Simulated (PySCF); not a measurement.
C3H6F2N (SMILES CN(C)[C](F)F) (doublet)

Input

```
{"job": {"kind": "epr", "basis": "pcH-1"}, "charge": 0, "multiplicity": 2}
C     -0.953071    -0.903412    -0.341983
N     -0.050238     0.065945     0.225917
C      1.346583    -0.154891    -0.052343
C     -0.484077     1.391504     0.247316
F     -1.750526     1.534976     0.711179
F      0.320023     2.208423     0.972416
H     -0.901416    -0.919750    -1.437350
H     -0.680536    -1.889061     0.034917
H     -1.972203    -0.675675    -0.038691
H      1.562197    -0.115570    -1.126969
H      1.620299    -1.140805     0.322945
H      1.944164     0.597631     0.456618
```

Launched as:

```sh
OMP_NUM_THREADS=1 python probes_run.py task.json out
```

Geometry: GFN2-xTB.

Method: UKS B3LYP, pcH-1 on C F H N, non-relativistic, mean-field spin-orbit, GIAO in PySCF 2.14.0, density-fitted response routines.

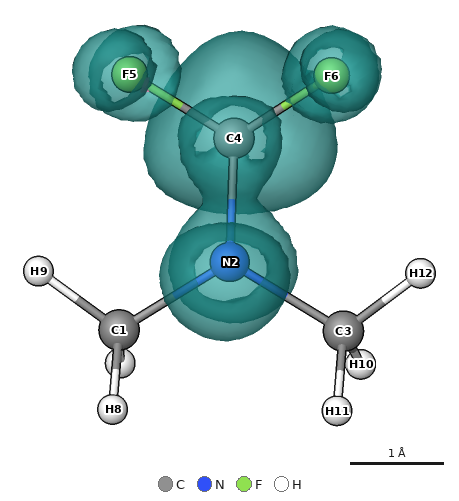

Figure 1. Isosurfaces of the spin density at +0.02 (teal) and −0.02 e/Å³ (pink), seen at a tilt.

> Describe the spin distribution.

The unpaired spin (1 electron) lies mostly on C4 (about 0.6), N2 (about 0.2), F6 (about 0.1) and F5 (about 0.1), in electrons by Hirshfeld's partition.

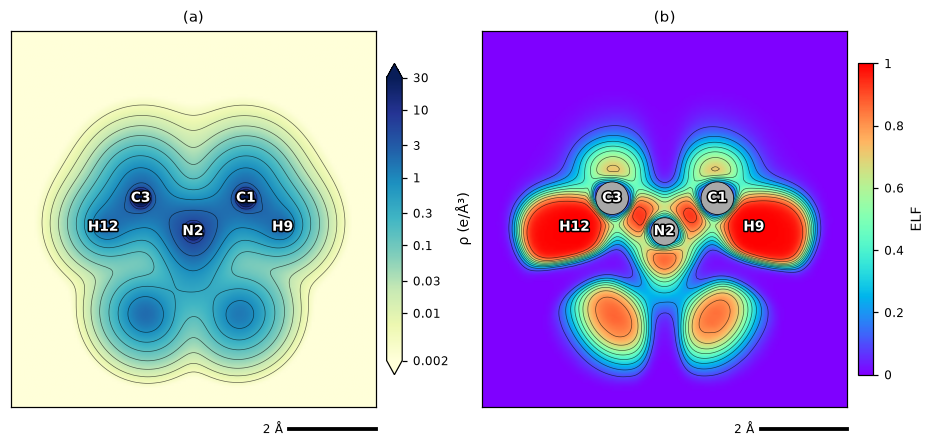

Figure 2. (a) electron density; (b) electron localisation function on the plane of atoms N2, C1 and H9. Grey discs cover the atomic cores in the ELF map.

> What do the fields say about this system?

Atoms in the plane: C, N and H. C–H (1.09 Å): the density is about 2.1 e/Å³ at the midpoint; the ELF climbs to about 1 towards the hydrogen, as it does in any bond to H; an ordinary covalent bond to hydrogen. C–N (1.44 Å): the density is about 1.9 e/Å³ at the midpoint; the ELF peaks at about 0.95 between the atoms: a shared electron pair. The ELF also peaks beside F6 and F5, away from the bonds: non-bonding electrons, paired or unpaired.

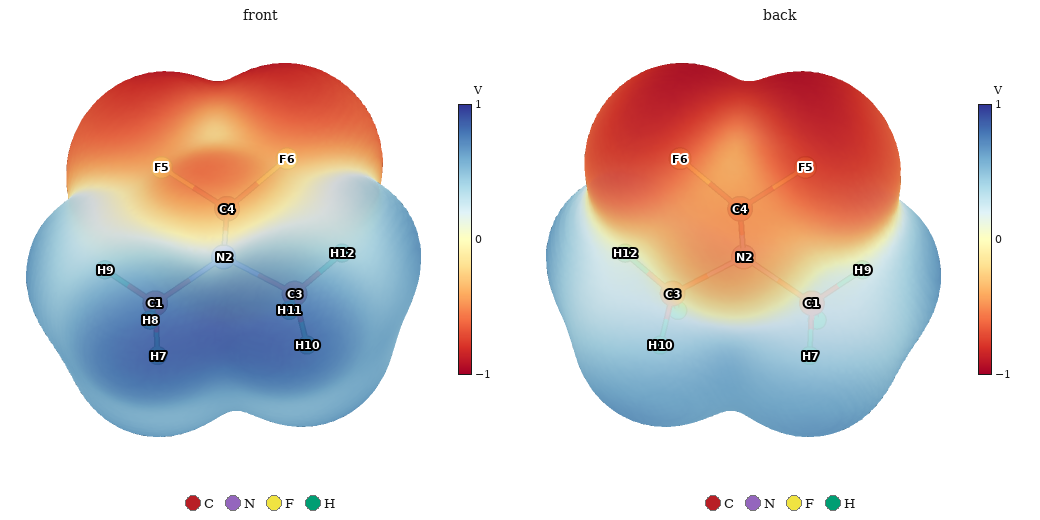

Figure 3. The molecular electrostatic potential painted on the density surface at 0.001 e/bohr³, seen from the front and from behind; the colour scale runs from red (negative) to blue (positive).

> Where is the surface potential most negative and most positive?

The most negative region (about −0.9 V) lies over F5 and F6, the most positive (about +0.9 V) over H8 and H11.

The PySCF run behind this (12 atoms in its input) took 45 s of wall time on one thread of AMD EPYC, with a peak memory of 0.75 GiB. The host was shared with other jobs, which can slow a run.
